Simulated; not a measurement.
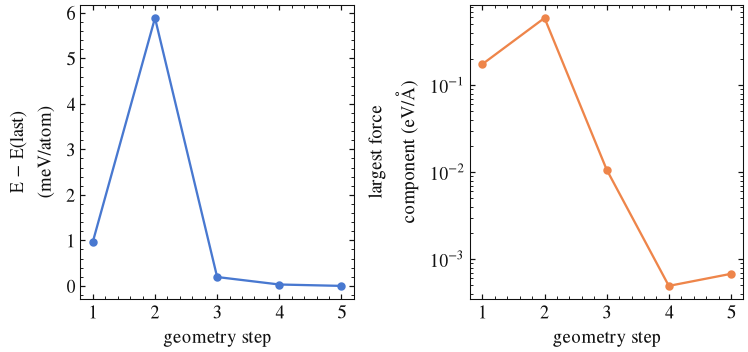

History of a geometry optimisation. The volume is held, while cell shape and atoms may move. A closing SCF on a freshly chosen basis isn't drawn.

```
crystal:
  lattice:
    - [3.2601849209, 0.0, 0.0]
    - [-1.6300924605, 2.8234029626, 0.0]
    - [0.0, 0.0, 5.8982996491]
  atoms:
    - { symbol: Pa, position: [0.3333333333, 0.6666666667, 0.2503331541], spin: 0.05 }
    - { symbol: Pa, position: [0.6666666667, 0.3333333333, 0.7496668459], spin: 0.05 }
    - { symbol: O, position: [0.0, 0.0, 0.0] }
basis:
  ecutwfc: 420
  ecutrho_ratio: 4
kpoints:
  mp_grid: { grid: [12, 12, 6] }
hamiltonian:
  xc: lda
scf:
  occupations: { method: gaussian, width: 0.05 }
output:
  forces: true
  stress: true
  eigenvalues: true
  populations: true
magnetization:
  spin_polarized: true
relax:
  f_tol: 0.01
  max_steps: 40
  cell: { stress_tol: 0.1, fix: [volume] }
```

Run as:
```bash
dft run input.yaml --threads 4 --pin off --max-ram 4096MiB --backend cpu --events-out ev --progress --plain --runs-dir out
```

Question: How did it end, and what did it gain?

Answer: The optimisation met its thresholds at geometry 5, counting the start as the first. The energy fell by about 0.97 meV/atom from the first step to the last. Step 2 went uphill and was rejected by the line search. The largest force component goes from about 0.17 eV/Å at the start to 7 × 10⁻⁴ eV/Å at the end, with a peak of 0.59 eV/Å at step 2. The cell changes shape at fixed volume (not drawn): a, b and c change by −1 %, −1 % and +1 %.

Timing: the LDA fixed-volume relaxation behind this (3 atoms in its input) took 61 s of wall time on 4 threads (processor not recorded). The program was a development build.
